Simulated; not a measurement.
# ThIn3: single-point calculation

ThIn3 (Pm-3m, 8 atoms in the cell), computed with DFT PBE, scalar-relativistic, plane waves, PAW, no spin polarisation.

It belongs to a series of runs on one base structure; here: the same structure on the mesh of the test. Figures and captions count atoms from 1; the log counts them from 0 in places.

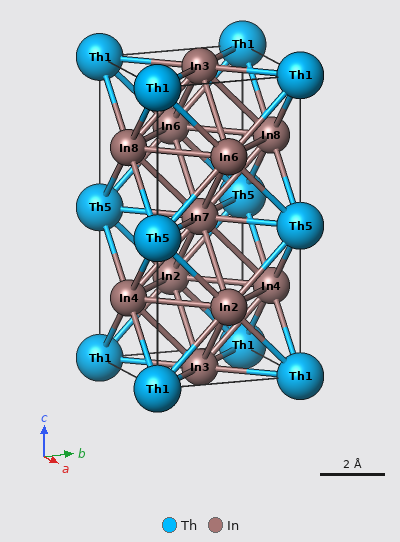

*The structure (ball-and-stick view of the cell of the calculation, seen slightly off an axis; atoms are numbered from 1 in the order of the input).*

### Key numbers

| quantity | value |
| --- | --- |
| outcome | converged |
| space group (tolerance 0.01 Å) | Pm-3m (221) |
| electrons treated | 102 |
| free energy | −60057.0764 eV |
| Fermi energy | 11.233 eV |
| gap on the k-point mesh | none (metallic) |
| pressure | −4.14 GPa |
| largest force (length of the vector) | under 0.001 eV/Å |
| hardware | 2 threads of Arm Neoverse V1, 24 GiB of memory available, shared host |
| wall time | 7.5 s (CPU time 15 s) |
| peak memory | 0.59 GiB |

### Remarks

Spin–orbit coupling is left out, which matters for Th.

### Input file
```yaml
crystal:
  lattice:
    - [4.8673475205, 0.0, 0.0]
    - [0.0, 4.8673475205, 0.0]
    - [0.0, 0.0, 9.734695041]
  atoms:
    - { symbol: Th, position: [0.0, 0.0, 0.0] }
    - { symbol: In, position: [0.0, 0.5, 0.25] }
    - { symbol: In, position: [0.5, 0.5, 0.0] }
    - { symbol: In, position: [0.5, 0.0, 0.25] }
    - { symbol: Th, position: [0.0, 0.0, 0.5] }
    - { symbol: In, position: [0.0, 0.5, 0.75] }
    - { symbol: In, position: [0.5, 0.5, 0.5] }
    - { symbol: In, position: [0.5, 0.0, 0.75] }
basis:
  ecutwfc: 420
  ecutrho_ratio: 4
kpoints:
  mp_grid: { grid: [5, 5, 3] }
hamiltonian:
  xc: pbe
scf:
  occupations: { method: gaussian, width: 0.05 }
output:
  forces: true
  stress: true
  eigenvalues: true
```

Launch command:
```bash
dft run input.yaml --threads 2 --pin off --max-ram 2662MiB --backend cpu --events-out ev --progress --plain --runs-dir out
```

### What the program printed
```
Engine: dft, aarch64-unknown-linux-gnu
Pseudopotentials: kind: paw
Pseudopotential: Th, paw, valence charge 12, recommended cutoff 420 eV (normal), Th.paw
Pseudopotential: In, paw, valence charge 13, recommended cutoff 420 eV (normal), In.paw
Functional definition: PBE
  parameter kappa = 0.804
  parameter beta = 0.06672455060314922
  exchange = pbe_x(kappa = kappa, mu = beta*pi^2/3)
  correlation = pbe_c(beta = beta)
Crystal: 8 atoms, lattice volume = 230.625 Å³
Basis set: ecut = 420 eV, 4541 PW (Γ), exchange–correlation on 72×72×144 points (8 copies of the dense FFT grid, shifted against one another)
Bands: 62, of which v1, the nominal top of the filled ones, is band 51 counted from 1 (50 counted from 0)
Symmetry: 32 space group operations
Space group: Pm-3m (ITA 221), of the structure as read, at distance tolerance 6.1e-5 Å
k-points: 12 of 75
Non-local potential: Th, projectors of the file, l = 0: 3, l = 1: 2, l = 2: 2, l = 3: 3
Non-local potential: In, projectors of the file, l = 0: 2, l = 1: 2, l = 2: 2, l = 3: 2
PAW form: soft (Blöchl's): semilocal exchange-correlation on the pseudo side does not see the compensation charge
PAW one-centre angular grid: Th, 590 points (default); XC on 64 Gauss nodes
PAW one-centre angular grid: In, 590 points (default); XC on 64 Gauss nodes
Initial density: superposition of atomic densities (neutral atoms: chi_scale 0, normalization atom), corrected by the library's trained network
Initial wavefunctions: pseudopotential atomic-orbital guess
Functional: x = pbe(κ = 0.804, μ = 0.2195149727645171), c = pbe(β = 0.06672455060314922)
SCF iter   1: F=—  HF=-60057.077348 eV  |F-HF|=—  |Δ(HF+E_count)|=         —  Δρ=1.64e-3  dr2=1.07e-2  ethr=1.77e-3  ⟨swp⟩=6.1  Hψ=3088  notcnv=0
preconditioner: auto → Resta (q_TF=auto, 2.381 Å⁻¹)  ε∞=4.5  [insulator: Δε(μ)=0.069 eV  Ē_g=12.964 eV  σ=0.050 eV  W_gap=0.53  n_scr=54 (ndim 8)  ℏωp=24.2 eV  f_vac=0.000  D(μ)=3.51/eV (n_scr^D=16)  ε∞_Penn≈4.5]
SCF iter   2: F=—  HF=-60057.076305 eV  |F-HF|=—  |Δ(HF+E_count)|=   1.04e-3  Δρ=8.90e-4  dr2=2.75e-3  ethr=1.05e-5  ⟨swp⟩=2.1  Hψ=1499  notcnv=0  defer=5
SCF iter   3: F=—  HF=-60057.076323 eV  |F-HF|=—  |Δ(HF+E_count)|=   1.74e-5  Δρ=1.76e-4  dr2=1.12e-4  ethr=2.70e-6  ⟨swp⟩=2.0  Hψ=835  notcnv=0  defer=2
automatic band count: iteration 3 solves 59 bands in place of 62: the levels show a gap, and the empty bands left out lie too high to hold charge; the band table lists the bands solved (type scf.n_extra_bands for more)
SCF iter   4: F=—  HF=-60057.076317 eV  |F-HF|=—  |Δ(HF+E_count)|=   6.16e-6  Δρ=4.74e-5  dr2=7.61e-6  ethr=1.10e-7  ⟨swp⟩=4.6  Hψ=1521  notcnv=0  defer=42
automatic band count: iteration 4 solves 62 bands in place of 59: the levels no longer show a gap clear of their residuals, so the SCF keeps every band
SCF iter   5: F=—  HF=-60057.076430 eV  |F-HF|=—  |Δ(HF+E_count)|=   1.13e-4  Δρ=1.25e-5  dr2=3.58e-7  ethr=7.46e-9  ⟨swp⟩=2.5  Hψ=1370  notcnv=0  defer=43
SCF iter   6: F=-60057.076430 eV  HF=-60057.076430 eV  |F-HF|=2.86e-9  |Δ(HF+E_count)|=   2.53e-7  Δρ=2.95e-6  dr2=2.02e-8  ethr=9.80e-11  ⟨swp⟩=17.2  Hψ=4685  notcnv=0
the search or the solves at the SCF's close seem to have found levels that the self-consistency loop had missed (the run counts 1). By its estimate they hold under 1e-12 electrons; where the run keeps them, the occupations were computed again with them
SCF 1 converged in 6 iterations: F = -60057.076430 eV  dr2 = 2.02e-8
  greatest PAW one-centre occupation: 0.981 electrons in one spin orbital (limit 2), on the In atom at site 7 (counted from 0), in its partial waves of l = 2
```

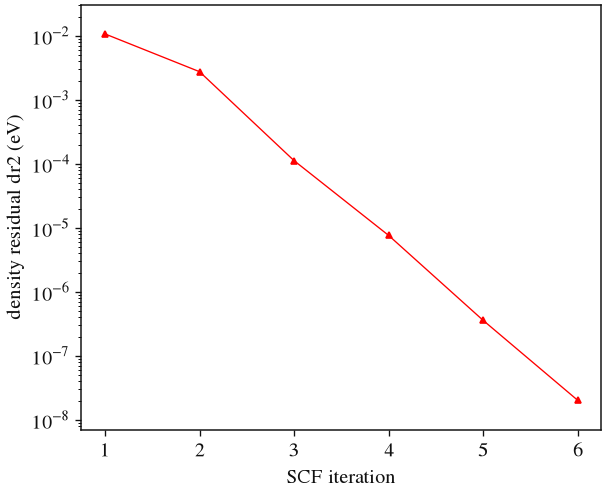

*Convergence of the self-consistent field: density residual dr2 against the SCF iteration.*

The residual falls at every step.

```
SCF converged after 6 iterations
Free energy (F): -60057.076430 eV
Harris-Foulkes:  -60057.076430 eV  (|F-HF|=2.86e-9)
Internal energy: -60057.071460 eV  (E = F + TS)
E sigma→0 (E₀):  -60057.073945 eV
Entropy (-TS):   -0.004970 eV (-0.621 meV/atom)
Fermi energy:    11.233260 eV
--- Per-component energies (eV) ---
  E_band       = -171.427487
  E_kinetic    = 1892.091811
  E_local      = -7373.575854  (includes V_loc(G=0)·N_el)
  E_nonlocal   = 2511.027176
  E_hartree    = 2821.920298
  E_xc         = -2067.998143
  E_vxc        = -948.320490  (∫ρ·V_xc dr)
  E_paw        = -49015.584836  (= ΣΔE_a)
  E_vpaw       = -1896.495899  (= ΣTr[D̂ρ^β])
  E_aug_tail   = 0.000155  (compensation charges beyond the density's cutoff)
  E_ewald      = -8824.952067
  E_smearing   = -0.004970  (= −TS)
  E_closure    = 0.000000  (closes the sum)
  Σ components = -60057.076430   (vs F -60057.076430, Δ=0.00e0)
--- Forces (eV/Å), atoms counted from 1 ---
  atom   1  Th    -0.00000000     0.00000000     0.00000000
  atom   2  In     0.00000000     0.00000000     0.00000000
  atom   3  In    -0.00000000     0.00000000     0.00000000
  atom   4  In    -0.00000000     0.00000000     0.00000000
  atom   5  Th    -0.00000000     0.00000000     0.00000000
  atom   6  In     0.00000000     0.00000000     0.00000000
  atom   7  In     0.00000000    -0.00000000     0.00000000
  atom   8  In    -0.00000000     0.00000000     0.00000000
  max |Σ_I F_I| component: 2.58e-26 eV/Å
--- Stress (GPa, compression-positive) ---
       -4.137568       0.000000       0.000000
        0.000000      -4.137568       0.000000
        0.000000       0.000000      -4.148243
  P = ⅓ Tr σ = -4.1411 GPa (-41.411 kbar)
--- Band table (eV; the first three rows and the last of 12) ---
  k-point 0: bands = ["-29.0003", "-28.9991", "-6.9595", "-6.8380", "-6.8361", "-6.8361", "-6.8187", "-6.8187", "-3.2725", "-3.2596", "-3.2586", "-3.2586", "-3.2516", "-3.1519", "-3.1377", "-3.1185", "-3.1035", "-3.0829", "-3.0829", "-3.0643", "-3.0643", "-3.0606", "-3.0591", "-3.0440", "-3.0440", "-3.0400", "-3.0180", "-3.0128", "-3.0128", "-3.0070", "-3.0042", "-2.9855", "-2.9532", "-2.8788", "-2.8787", "-2.8714", "-2.8591", "-2.8591", "2.7977", "4.5780", "4.8446", "7.9476", "7.9482", "8.9380", "9.6200", "9.6200", "9.8115", "10.0576", "10.0576", "10.0612", "11.8099", "11.8099", "12.0204", "12.0209", "12.0209", "12.2972", "12.4459", "12.7266", "12.7732", "12.8478", "12.8478", "12.8598"]
  k-point 1: bands = ["-29.0000", "-28.9994", "-6.9298", "-6.8691", "-6.8318", "-6.8318", "-6.8231", "-6.8231", "-3.2676", "-3.2572", "-3.2386", "-3.2320", "-3.2320", "-3.1882", "-3.1609", "-3.1609", "-3.1298", "-3.1136", "-3.1015", "-3.0577", "-3.0550", "-3.0535", "-3.0535", "-3.0447", "-3.0322", "-3.0322", "-3.0292", "-3.0037", "-3.0033", "-2.9967", "-2.9573", "-2.9573", "-2.9213", "-2.8859", "-2.8859", "-2.8849", "-2.8788", "-2.8788", "3.0288", "3.6879", "5.9821", "7.2736", "8.0913", "8.5078", "9.7451", "9.7451", "9.9711", "9.9711", "10.3832", "10.5042", "11.2371", "11.5349", "11.7577", "11.7577", "11.8216", "11.8216", "12.7344", "12.7557", "12.8699", "12.8699", "12.8849", "12.8849"]
  k-point 2: bands = ["-28.9999", "-28.9987", "-6.9504", "-6.8630", "-6.8615", "-6.8440", "-6.8409", "-6.8247", "-3.2505", "-3.2351", "-3.2295", "-3.2222", "-3.2208", "-3.1497", "-3.1222", "-3.1191", "-3.1043", "-3.1034", "-3.0796", "-3.0724", "-3.0498", "-3.0456", "-3.0455", "-3.0427", "-3.0423", "-3.0390", "-3.0248", "-3.0187", "-3.0165", "-3.0132", "-2.9877", "-2.9742", "-2.9476", "-2.9170", "-2.9127", "-2.8970", "-2.8887", "-2.8590", "3.1281", "4.7194", "5.2044", "7.0279", "7.6726", "8.1551", "9.4539", "9.8342", "9.9391", "9.9402", "10.5230", "10.8943", "11.1806", "11.2453", "11.3415", "11.7752", "11.7784", "12.4360", "12.5763", "12.7504", "12.7614", "12.8718", "12.8721", "12.8844"]
  k-point 11: bands = ["-28.9980", "-28.9975", "-6.9074", "-6.9037", "-6.8987", "-6.8881", "-6.8862", "-6.8754", "-3.1846", "-3.1778", "-3.1584", "-3.1548", "-3.1527", "-3.1486", "-3.1433", "-3.1305", "-3.1191", "-3.1181", "-3.1002", "-3.0912", "-3.0803", "-3.0649", "-3.0542", "-3.0521", "-3.0382", "-3.0346", "-3.0230", "-3.0216", "-3.0206", "-3.0125", "-3.0111", "-3.0089", "-2.9589", "-2.9438", "-2.9175", "-2.9139", "-2.9045", "-2.8804", "5.0585", "5.4677", "6.3645", "6.3660", "6.4187", "6.4290", "8.5215", "8.6970", "9.4588", "9.7413", "9.8872", "9.9200", "10.2565", "11.0080", "12.0482", "12.2683", "12.5496", "12.5619", "12.6421", "12.6680", "12.7400", "12.7458", "12.7569", "12.7760"]
```
